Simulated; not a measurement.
**Molecular dynamics of HCl (part 3 of 3)**

HCl (disordered cell, 12 atoms in the cell); DFT r2SCAN, scalar-relativistic, plane waves, PAW, no spin polarisation; cutoff 500 eV, 1×1×1 k-mesh, Fermi–Dirac smearing of 0.02 eV. It belongs to a series of runs on one base structure; here: dynamics from the start.

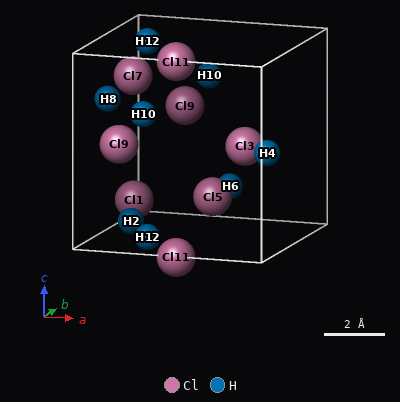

Figure 1. The geometry at step 100 of the log (spheres-only view of the cell of the calculation, seen slightly off an axis; atoms are numbered from 1 in the order of the input).

Trajectory as extended XYZ, continued
```
12
Lattice="6.7387 0.0000 0.0000 0.0000 6.7387 0.0000 0.0000 0.0000 6.7387" Properties=species:S:1:pos:R:3:forces:R:3 step=71 time_fs=35.5 energy=-6603.14944 temperature=218.4
Cl    0.2269    5.5106    0.6446   -0.0683   0.1697   0.1197
H     0.7061    4.3533    0.3257    0.0197  -0.0108  -0.0943
Cl    5.6717    1.3479    3.6198    0.4188  -0.4119  -0.3276
H     6.8138    0.6576    3.5702   -0.6856   0.3371   0.1292
Cl    3.7283    3.5964    1.4287   -0.0998  -0.4047   0.1103
H     4.0250    4.8270    1.3411    0.0921   0.4288  -0.0226
Cl    1.2036    2.6538    5.5889    0.2422   0.2396   0.1338
H     0.2738    2.8773    4.7181   -0.0535  -0.1373   0.0867
Cl    1.8229    6.1900    3.8221   -0.1333  -0.2085  -0.3582
H     2.1456    6.6025    5.0017    0.1557   0.0296   0.0074
Cl    3.5717    7.1262   -0.1424   -0.1639   0.0492   0.2528
H     2.4311    7.2933    0.4467    0.2759  -0.0809  -0.0372
12
Lattice="6.7387 0.0000 0.0000 0.0000 6.7387 0.0000 0.0000 0.0000 6.7387" Properties=species:S:1:pos:R:3:forces:R:3 step=74 time_fs=37.0 energy=-6603.12780 temperature=185.1
Cl    0.2327    5.5140    0.6436    0.0070  -0.0566   0.0599
H     0.6927    4.3444    0.3060   -0.0580   0.2126  -0.0328
Cl    5.6728    1.3471    3.6264    0.0638  -0.2181  -0.3179
H     6.7978    0.6651    3.5759   -0.3550   0.1361   0.1059
Cl    3.7321    3.5949    1.4238   -0.2102  -0.9589   0.1321
H     4.0020    4.8160    1.3542    0.2034   0.9823  -0.0445
Cl    1.2080    2.6522    5.5823    0.9333   0.0743   0.7927
H     0.3083    2.8744    4.7263   -0.7447   0.0608  -0.5659
Cl    1.8253    6.1918    3.8243   -0.1502  -0.2565  -0.4693
H     2.1709    6.6284    4.9843    0.1897   0.0589   0.1199
Cl    3.5697    7.1291   -0.1401   -0.4214   0.1032   0.3865
H     2.4147    7.3120    0.4397    0.5423  -0.1383  -0.1666
12
Lattice="6.7387 0.0000 0.0000 0.0000 6.7387 0.0000 0.0000 0.0000 6.7387" Properties=species:S:1:pos:R:3:forces:R:3 step=78 time_fs=39.0 energy=-6603.14158 temperature=195.1
Cl    0.2395    5.5192    0.6415    0.0521  -0.2278   0.0063
H     0.6688    4.3395    0.2726   -0.1035   0.3752   0.0228
Cl    5.6733    1.3450    3.6340   -0.3495   0.0179  -0.3060
H     6.7756    0.6620    3.5894    0.0399  -0.0964   0.0815
Cl    3.7347    3.5931    1.4193   -0.0841  -0.4598   0.0911
H     3.9777    4.8363    1.3861    0.0794   0.4796  -0.0028
Cl    1.2136    2.6500    5.5753    1.0835   0.0640   0.9588
H     0.3238    2.8602    4.7154   -0.8988   0.0967  -0.7247
Cl    1.8285    6.1932    3.8278   -0.2023  -0.3432  -0.6576
H     2.2199    6.6637    4.9520    0.2480   0.1277   0.3079
Cl    3.5656    7.1342   -0.1366   -0.0198   0.0492   0.1988
H     2.4186    7.3282    0.4204    0.1550  -0.0833   0.0238
12
Lattice="6.7387 0.0000 0.0000 0.0000 6.7387 0.0000 0.0000 0.0000 6.7387" Properties=species:S:1:pos:R:3:forces:R:3 step=82 time_fs=41.0 energy=-6603.16118 temperature=221.3
Cl    0.2465    5.5242    0.6394    0.0523  -0.3061  -0.0235
H     0.6370    4.3367    0.2417   -0.1029   0.4404   0.0531
Cl    5.6727    1.3410    3.6397   -0.4582   0.0945  -0.3059
H     6.7670    0.6521    3.6076    0.1535  -0.1624   0.0768
Cl    3.7359    3.5899    1.4127    0.1415   0.7312   0.0921
H     3.9656    4.8768    1.4224   -0.1425  -0.7161  -0.0004
Cl    1.2212    2.6475    5.5695    0.3967   0.2614   0.3163
H     0.3077    2.8383    4.6851   -0.2245  -0.0921  -0.0744
Cl    1.8316    6.1946    3.8315   -0.1231  -0.2472  -0.4390
H     2.2724    6.7008    4.9330    0.1647   0.0257   0.0912
Cl    3.5621    7.1379   -0.1327    0.5165  -0.0423  -0.0534
H     2.4317    7.3461    0.4098   -0.3738   0.0128   0.2671
12
Lattice="6.7387 0.0000 0.0000 0.0000 6.7387 0.0000 0.0000 0.0000 6.7387" Properties=species:S:1:pos:R:3:forces:R:3 step=85 time_fs=42.5 energy=-6603.14427 temperature=184.6
Cl    0.2511    5.5274    0.6381    0.0246  -0.2818  -0.0204
H     0.6140    4.3394    0.2202   -0.0738   0.4051   0.0508
Cl    5.6727    1.3377    3.6445   -0.3272   0.0252  -0.3118
H     6.7705    0.6420    3.6172    0.0349  -0.0839   0.0835
Cl    3.7377    3.5877    1.4062    0.2030   1.1135   0.1234
H     3.9574    4.8910    1.4448   -0.2011  -1.1012  -0.0288
Cl    1.2272    2.6445    5.5643   -0.1167   0.3903  -0.1637
H     0.2915    2.8231    4.6609    0.2764  -0.2197   0.4098
Cl    1.8334    6.1951    3.8346   -0.0186  -0.1209  -0.1993
H     2.3096    6.7310    4.9212    0.0539  -0.0999  -0.1428
Cl    3.5599    7.1403   -0.1294    0.7093  -0.0806  -0.1484
H     2.4370    7.3605    0.4091   -0.5646   0.0537   0.3478
12
Lattice="6.7387 0.0000 0.0000 0.0000 6.7387 0.0000 0.0000 0.0000 6.7387" Properties=species:S:1:pos:R:3:forces:R:3 step=89 time_fs=44.5 energy=-6603.15125 temperature=199.9
Cl    0.2556    5.5291    0.6358   -0.1607   0.2854   0.1814
H     0.5829    4.3626    0.2016    0.1067  -0.1667  -0.1400
Cl    5.6726    1.3348    3.6517   -0.1641  -0.0856  -0.3224
H     6.7698    0.6219    3.6302   -0.1205   0.0309   0.0915
Cl    3.7400    3.5845    1.3963    0.1752   0.9143   0.1382
H     3.9565    4.8788    1.4634   -0.1702  -0.9008  -0.0406
Cl    1.2328    2.6403    5.5571   -0.3229   0.4355  -0.3568
H     0.2840    2.7959    4.6447    0.4759  -0.2626   0.6001
Cl    1.8365    6.1985    3.8388    0.0481  -0.0501  -0.0921
H     2.3498    6.7656    4.9011   -0.0255  -0.1721  -0.2388
Cl    3.5556    7.1448   -0.1253    0.4496  -0.0288  -0.0198
H     2.4317    7.3866    0.4234   -0.2915   0.0005   0.1991
12
Lattice="6.7387 0.0000 0.0000 0.0000 6.7387 0.0000 0.0000 0.0000 6.7387" Properties=species:S:1:pos:R:3:forces:R:3 step=93 time_fs=46.5 energy=-6603.16668 temperature=203.1
Cl    0.2612    5.5320    0.6337   -0.3058   0.7816   0.3790
H     0.5664    4.3839    0.1891    0.2407  -0.6632  -0.3275
Cl    5.6750    1.3332    3.6604   -0.1114  -0.1570  -0.3351
H     6.7653    0.6028    3.6422   -0.1840   0.0891   0.0946
Cl    3.7441    3.5789    1.3865    0.0158  -0.0730   0.0782
H     3.9559    4.8364    1.4797   -0.0104   0.0923   0.0184
Cl    1.2359    2.6378    5.5525    0.0829   0.3683   0.0245
H     0.3017    2.7552    4.6509    0.0755  -0.1693   0.2222
Cl    1.8393    6.2032    3.8427    0.0999  -0.0263  -0.0680
H     2.3982    6.7923    4.8739   -0.0815  -0.2028  -0.2452
Cl    3.5522    7.1513   -0.1217   -0.1599   0.1128   0.2896
H     2.4117    7.4151    0.4379    0.3383  -0.1526  -0.1306
12
Lattice="6.7387 0.0000 0.0000 0.0000 6.7387 0.0000 0.0000 0.0000 6.7387" Properties=species:S:1:pos:R:3:forces:R:3 step=97 time_fs=48.5 energy=-6603.11868 temperature=205.8
Cl    0.2655    5.5361    0.6312   -0.3192   0.8169   0.4074
H     0.5591    4.3933    0.1705    0.2447  -0.7019  -0.3521
Cl    5.6785    1.3329    3.6689   -0.2828  -0.0881  -0.3454
H     6.7506    0.5880    3.6532   -0.0416   0.0068   0.0889
Cl    3.7482    3.5740    1.3773   -0.2268  -1.6003  -0.0648
H     3.9445    4.7885    1.4840    0.2320   1.6253   0.1590
Cl    1.2372    2.6374    5.5478    0.7142   0.3131   0.6265
H     0.3187    2.7082    4.6677   -0.5422  -0.0799  -0.3683
Cl    1.8400    6.2073    3.8465    0.1560  -0.0138  -0.0688
H     2.4439    6.8233    4.8375   -0.1348  -0.2279  -0.2258
Cl    3.5494    7.1562   -0.1173   -0.2984   0.1567   0.3770
H     2.4079    7.4377    0.4474    0.4988  -0.2069  -0.2337
12
Lattice="6.7387 0.0000 0.0000 0.0000 6.7387 0.0000 0.0000 0.0000 6.7387" Properties=species:S:1:pos:R:3:forces:R:3 step=100 time_fs=50.0 energy=-6603.11881 temperature=240.5
Cl    0.2681    5.5392    0.6295   -0.1838   0.2846   0.1982
H     0.5555    4.3819    0.1489    0.1061  -0.1767  -0.1464
Cl    5.6813    1.3327    3.6758   -0.5146   0.0484  -0.3506
H     6.7344    0.5783    3.6665    0.1669  -0.1373   0.0786
Cl    3.7515    3.5695    1.3697   -0.2154  -1.6364  -0.0903
H     3.9361    4.7833    1.4927    0.2209   1.6624   0.1839
Cl    1.2383    2.6373    5.5454    1.0380   0.3338   0.9311
H     0.3220    2.6614    4.6783   -0.8585  -0.0709  -0.6573
Cl    1.8414    6.2102    3.8491    0.1540  -0.0539  -0.1460
H     2.4784    6.8432    4.8030   -0.1343  -0.1971  -0.1383
Cl    3.5469    7.1592   -0.1136   -0.0543   0.1028   0.2836
H     2.4190    7.4540    0.4508    0.2749  -0.1597  -0.1463
12
Lattice="6.7387 0.0000 0.0000 0.0000 6.7387 0.0000 0.0000 0.0000 6.7387" Properties=species:S:1:pos:R:3:forces:R:3 step=104 time_fs=52.0 energy=-6603.16082 temperature=276.3
Cl    0.2707    5.5439    0.6269    0.0080  -0.4947  -0.1323
H     0.5556    4.3615    0.1170   -0.0850   0.5850   0.1705
Cl    5.6833    1.3301    3.6862   -0.6775   0.1661  -0.3558
H     6.7196    0.5638    3.6837    0.3229  -0.2586   0.0686
Cl    3.7562    3.5633    1.3596    0.0523   0.1375   0.1017
H     3.9273    4.8265    1.5231   -0.0461  -0.1156  -0.0064
Cl    1.2410    2.6380    5.5424    0.6722   0.3989   0.5908
H     0.3042    2.5855    4.6701   -0.4962  -0.1008  -0.2882
Cl    1.8432    6.2147    3.8518    0.2021  -0.0454  -0.1530
H     2.5216    6.8653    4.7650   -0.1938  -0.2109  -0.1210
Cl    3.5430    7.1630   -0.1089    0.5294  -0.0565   0.0216
H     2.4420    7.4728    0.4532   -0.2883  -0.0052   0.1036
12
Lattice="6.7387 0.0000 0.0000 0.0000 6.7387 0.0000 0.0000 0.0000 6.7387" Properties=species:S:1:pos:R:3:forces:R:3 step=108 time_fs=54.0 energy=-6603.09584 temperature=265.7
Cl    0.2740    5.5467    0.6256    0.0595  -0.6884  -0.2317
H     0.5598    4.3620    0.0943   -0.1378   0.7596   0.2574
Cl    5.6841    1.3260    3.6959   -0.4297   0.0232  -0.3452
H     6.7202    0.5399    3.7064    0.1155  -0.1143   0.0566
Cl    3.7609    3.5579    1.3496    0.2357   1.6705   0.3640
H     3.9199    4.8772    1.5623   -0.2281  -1.6521  -0.2680
Cl    1.2422    2.6398    5.5402   -0.1889   0.3225  -0.1903
H     0.2600    2.4879    4.6499    0.3375  -0.0055   0.5120
Cl    1.8452    6.2204    3.8537    0.0925  -0.1772  -0.3355
H     2.5566    6.8662    4.7311   -0.1193  -0.0718   0.0675
Cl    3.5382    7.1661   -0.1049    0.6560  -0.1075  -0.0047
H     2.4496    7.4932    0.4640   -0.3928   0.0407   0.1179
12
Lattice="6.7387 0.0000 0.0000 0.0000 6.7387 0.0000 0.0000 0.0000 6.7387" Properties=species:S:1:pos:R:3:forces:R:3 step=111 time_fs=55.5 energy=-6603.07719 temperature=235.7
Cl    0.2762    5.5469    0.6245    0.0011  -0.4520  -0.1353
H     0.5569    4.3762    0.0866   -0.0856   0.5179   0.1606
Cl    5.6844    1.3240    3.7026   -0.0735  -0.2488  -0.3217
H     6.7223    0.5101    3.7349   -0.2028   0.1357   0.0301
Cl    3.7647    3.5552    1.3442    0.2273   1.7460   0.4120
H     3.9096    4.8752    1.5836   -0.2190  -1.7275  -0.3178
Cl    1.2420    2.6418    5.5375   -0.4661   0.2135  -0.4191
H     0.2362    2.4076    4.6525    0.6001   0.1287   0.7474
Cl    1.8468    6.2250    3.8551    0.0090  -0.2630  -0.4426
H     2.5832    6.8626    4.7103   -0.0724   0.0197   0.1826
Cl    3.5341    7.1679   -0.1026    0.3290  -0.0150   0.1939
H     2.4397    7.5125    0.4740   -0.0471  -0.0551  -0.0901
12
Lattice="6.7387 0.0000 0.0000 0.0000 6.7387 0.0000 0.0000 0.0000 6.7387" Properties=species:S:1:pos:R:3:forces:R:3 step=115 time_fs=57.5 energy=-6603.11655 temperature=291.1
Cl    0.2804    5.5473    0.6230   -0.1002  -0.0356   0.0479
H     0.5589    4.4002    0.0783   -0.0011   0.1029  -0.0177
Cl    5.6845    1.3215    3.7086    0.2836  -0.6180  -0.2937
H     6.7183    0.4664    3.7585   -0.5449   0.4476  -0.0122
Cl    3.7703    3.5519    1.3400    0.0922   0.5828   0.1969
H     3.8933    4.8232    1.5836   -0.0849  -0.5583  -0.1069
Cl    1.2400    2.6450    5.5334   -0.3595   0.1272  -0.3056
H     0.2355    2.2985    4.6865    0.5077   0.2782   0.6496
Cl    1.8476    6.2308    3.8578    0.0831  -0.2405  -0.3868
H     2.6327    6.8527    4.6889   -0.1851  -0.0085   0.1384
Cl    3.5300    7.1703   -0.1012   -0.0053   0.0933   0.3984
H     2.4291    7.5435    0.4784    0.3144  -0.1712  -0.3083
12
Lattice="6.7387 0.0000 0.0000 0.0000 6.7387 0.0000 0.0000 0.0000 6.7387" Properties=species:S:1:pos:R:3:forces:R:3 step=119 time_fs=59.5 energy=-6603.08093 temperature=244.0
Cl    0.2842    5.5470    0.6221   -0.1745   0.2827   0.1932
H     0.5668    4.4219    0.0652    0.0568  -0.2089  -0.1569
Cl    5.6852    1.3182    3.7133    0.2578  -0.7390  -0.3043
H     6.6931    0.4311    3.7635   -0.5696   0.5115  -0.0325
Cl    3.7775    3.5483    1.3358   -0.0897  -1.4167  -0.2228
H     3.8832    4.7566    1.5868    0.0950   1.4494   0.3073
Cl    1.2351    2.6476    5.5297   -0.0245   0.1484  -0.0210
H     0.2564    2.1930    4.7381    0.2176   0.3283   0.3911
Cl    1.8491    6.2385    3.8577    0.2394  -0.1885  -0.2750
H     2.6695    6.8416    4.6814   -0.3408  -0.0822   0.0312
Cl    3.5258    7.1736   -0.1015    0.1772   0.0306   0.3317
H     2.4371    7.5570    0.4802    0.1553  -0.1156  -0.2420
12
Lattice="6.7387 0.0000 0.0000 0.0000 6.7387 0.0000 0.0000 0.0000 6.7387" Properties=species:S:1:pos:R:3:forces:R:3 step=123 time_fs=61.5 energy=-6603.06000 temperature=222.4
Cl    0.2864    5.5485    0.6230   -0.1533   0.2236   0.1586
H     0.5665    4.4293    0.0483    0.0269  -0.1453  -0.1183
Cl    5.6843    1.3149    3.7179   -0.3392  -0.3133  -0.3510
H     6.6404    0.4230    3.7606   -0.0710   0.0499  -0.0250
Cl    3.7875    3.5444    1.3328   -0.1147  -1.8199  -0.3641
H     3.8837    4.7361    1.6133    0.1160   1.8552   0.4441
Cl    1.2294    2.6508    5.5267    0.3450   0.2821   0.2739
H     0.2802    2.1161    4.7911   -0.1007   0.2465   0.1244
Cl    1.8512    6.2461    3.8562    0.3857  -0.1555  -0.1881
H     2.6962    6.8215    4.6837   -0.4489  -0.1363  -0.0602
Cl    3.5216    7.1774   -0.1045    0.5103  -0.0821   0.1889
H     2.4484    7.5586    0.4807   -0.1561  -0.0049  -0.0831
12
Lattice="6.7387 0.0000 0.0000 0.0000 6.7387 0.0000 0.0000 0.0000 6.7387" Properties=species:S:1:pos:R:3:forces:R:3 step=126 time_fs=63.0 energy=-6603.08207 temperature=257.2
Cl    0.2885    5.5501    0.6241   -0.0999   0.0278   0.0495
H     0.5618    4.4318    0.0265   -0.0283   0.0498  -0.0056
Cl    5.6840    1.3113    3.7208   -0.9232   0.1958  -0.3836
H     6.6045    0.4247    3.7574    0.4482  -0.4704  -0.0131
Cl    3.7945    3.5395    1.3313    0.0068  -0.3229  -0.0171
H     3.8898    4.7655    1.6459   -0.0078   0.3575   0.0956
Cl    1.2256    2.6532    5.5249    0.5775   0.4127   0.4500
H     0.2898    2.0741    4.8326   -0.3060   0.1391  -0.0389
Cl    1.8529    6.2528    3.8557    0.3111  -0.2546  -0.2987
H     2.7083    6.7937    4.6840   -0.3476  -0.0493   0.0351
Cl    3.5183    7.1800   -0.1075    0.7716  -0.1704   0.0781
H     2.4554    7.5607    0.4770   -0.4024   0.0849   0.0485
12
Lattice="6.7387 0.0000 0.0000 0.0000 6.7387 0.0000 0.0000 0.0000 6.7387" Properties=species:S:1:pos:R:3:forces:R:3 step=130 time_fs=65.0 energy=-6603.00199 temperature=205.4
Cl    0.2909    5.5512    0.6266   -0.0330  -0.2419  -0.1154
H     0.5513    4.4318   -0.0015   -0.0884   0.3094   0.1602
Cl    5.6839    1.3065    3.7239   -1.3140   0.5678  -0.3942
H     6.5700    0.4108    3.7594    0.7923  -0.8381  -0.0034
Cl    3.8037    3.5320    1.3308    0.1348   1.4901   0.4837
H     3.8921    4.8179    1.6874   -0.1366  -1.4556  -0.4062
Cl    1.2238    2.6537    5.5222    0.5782   0.4351   0.4616
H     0.2772    2.0255    4.8935   -0.3024   0.1369  -0.0515
Cl    1.8525    6.2621    3.8534    0.0156  -0.4807  -0.6238
H     2.7106    6.7463    4.6844   -0.0303   0.1631   0.3377
Cl    3.5148    7.1842   -0.1114    0.9544  -0.2352   0.0105
H     2.4607    7.5610    0.4784   -0.5707   0.1491   0.1408
```

The run was set up as follows.

Input
```yaml
accuracy: low
crystal:
  lattice:
    - [6.738664, 0.0, 0.0]
    - [0.0, 6.738664, 0.0]
    - [0.0, 0.0, 6.738664]
  atoms:
    - { symbol: Cl, position: [0.01549344, 0.81924501, 0.11003156] }
    - { symbol: H, position: [0.08005411, 0.66389388, 0.01471554] }
    - { symbol: Cl, position: [0.83102747, 0.19616716, 0.52190258] }
    - { symbol: H, position: [0.98186913, 0.07663572, 0.54053134] }
    - { symbol: Cl, position: [0.54110508, 0.5461476, 0.23950471] }
    - { symbol: H, position: [0.70160472, 0.64591123, 0.20900332] }
    - { symbol: Cl, position: [0.17499675, 0.4010141, 0.85083009] }
    - { symbol: H, position: [0.01847214, 0.36317182, 0.7412383] }
    - { symbol: Cl, position: [0.26427068, 0.90541434, 0.55147439] }
    - { symbol: H, position: [0.36030541, 0.97596421, 0.70365762] }
    - { symbol: Cl, position: [0.5494363, 1.04382376, -0.03463023] }
    - { symbol: H, position: [0.41246356, 0.99135767, 0.08783229] }
basis:
  ecutwfc: 500.0
kpoints:
  mp_grid: { grid: [1, 1, 1] }
hamiltonian:
  xc: r2scan
scf:
  occupations: { method: fermi_dirac, width: 0.02 }
  lower_state_search: "off"
md:
  timestep: 0.5
  n_steps: 130
  ensemble: nvt_langevin
  temperature: 350.0
  initial_velocities: maxwell_boltzmann
  seed: 253897
  friction: 0.02
```

Command:
```bash
dft run input.yaml --threads 1 --pin off --max-ram 3072MiB --backend cpu --events-out ev --progress --plain --runs-dir out
```

Results in brief

```tsv
quantity	value
outcome	finished
mean temperature over the second half	231 K
trajectory	130 steps, 65 fs
ensemble	nvt_langevin
temperature in the input	350.0 K
time step	0.5 fs
electrons treated	48
potential energy (free energy of the electrons) (last step)	−6603.0020 eV
Fermi energy (last step)	−0.282 eV
largest force (length of the vector) (last step)	1.572 eV/Å
hardware	1 thread of Arm Neoverse V1, 24 GiB of memory available, shared host
wall time	17 min
peak memory	0.58 GiB
```

The input asks for low accuracy. The k-point mesh may be coarse for a cell of this size, so the results may not be converged. So short a trajectory is not equilibrated. The logged temperature at the start can lie below the typed one, since it is counted over all degrees of freedom. The mean temperature stays far from the 350 K of the thermostat over the second half: the run isn't equilibrated.
